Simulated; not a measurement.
## Electronic structure of C₂H₆Cl₂NY in real space

```yaml
atoms:
  - { symbol: C, position_ang: [-0.3494, -0.5433, 1.3748] }
  - { symbol: C, position_ang: [1.0514, -1.0210, -0.5203] }
  - { symbol: Cl, position_ang: [0.0589, 1.8731, -3.2738] }
  - { symbol: Cl, position_ang: [-2.5294, 2.7552, 0.2137] }
  - { symbol: N, position_ang: [0.0330, -0.1621, 0.0359] }
  - { symbol: Y, position_ang: [-0.8022, 1.4676, -0.9946] }
  - { symbol: H, position_ang: [0.5053, -0.5079, 2.0801] }
  - { symbol: H, position_ang: [-0.7569, -1.5735, 1.4163] }
  - { symbol: H, position_ang: [-1.1278, 0.1313, 1.7720] }
  - { symbol: H, position_ang: [1.3218, -0.7046, -1.5429] }
  - { symbol: H, position_ang: [0.7204, -2.0773, -0.5815] }
  - { symbol: H, position_ang: [1.9821, -1.0110, 0.0819] }
```

Geometry: PBE0-D4/def2-SVP; core potentials replace the inner electrons of Y.

Level of theory: isolated molecule in a Gaussian basis; Kohn-Sham density functional theory, functional PBE0.

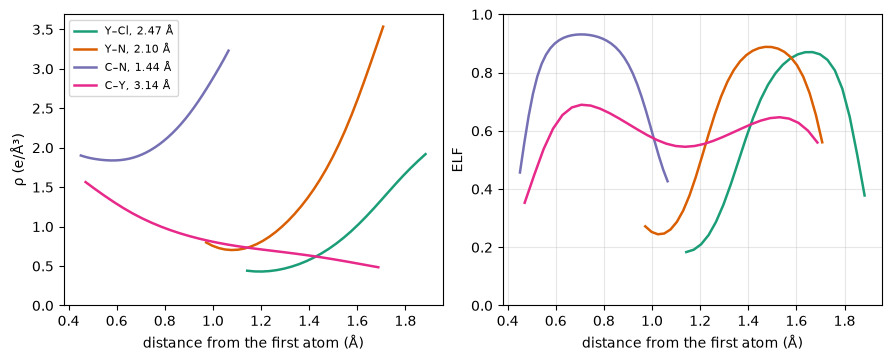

Figure 1. Electron density and ELF along straight lines between neighbouring atoms. The curves leave out the atomic cores.

> What can be read from the curves?

Y–Cl (2.47 Å): ρ at the midpoint is about 0.44 e/Å³; the ELF peaks at about 0.85 in the valence shell of Cl, 0.8 Å from its nucleus, and is about 0.25 at the midpoint: a closed-shell, largely ionic contact.
Y–N (2.10 Å): the density is about 0.71 e/Å³ at the midpoint; the ELF peaks at about 0.90 in the valence shell of N, 0.6 Å from its nucleus, and drops to about 0.25 between the two atoms; a largely ionic contact.
C–N (1.44 Å): ρ at the midpoint is about 1.9 e/Å³; the ELF peaks at about 0.95 between the atoms, as expected for localised, covalent bonding.
C–Y (3.14 Å): ρ at the midpoint is about 0.55 e/Å³; the ELF is about 0.65 at the midpoint.

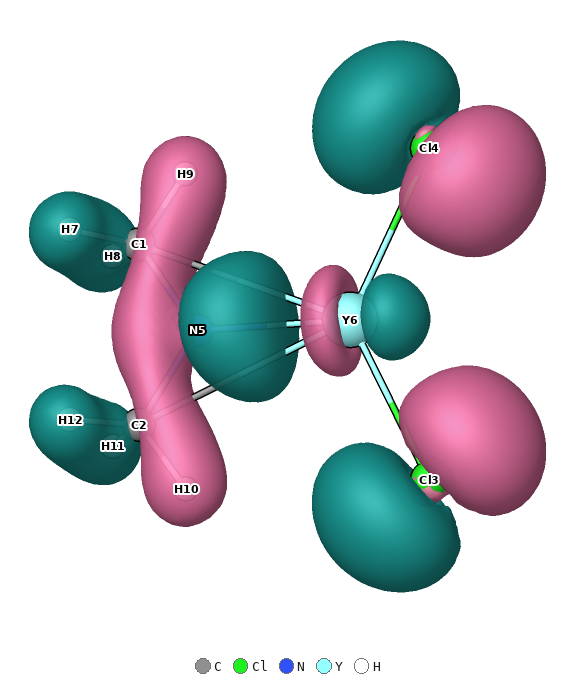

Figure 2. The HOMO−1 at ±0.08 Å⁻³ᐟ² (teal and pink are the two phases), seen at a tilt.

> Describe this orbital and give its energy.

Its weight (Hirshfeld) is mainly on Cl3 (about 25 %), Cl4 (about 25 %), N5 (about 20 %) and Y6 (about 10 %); largely a combination of lone pairs on Cl3, Cl4 and N5. Its energy is −8.56 eV.

Run time: the run behind this (12 atoms in its input) took 12 s (wall time) on 2 threads of Arm Neoverse V2. The command was `dft run input.yaml --threads 2 --pin off --max-ram 6090MiB --events-out events.jsonl --progress --plain --runs-dir runs`. The host was shared, and the program was a development build.
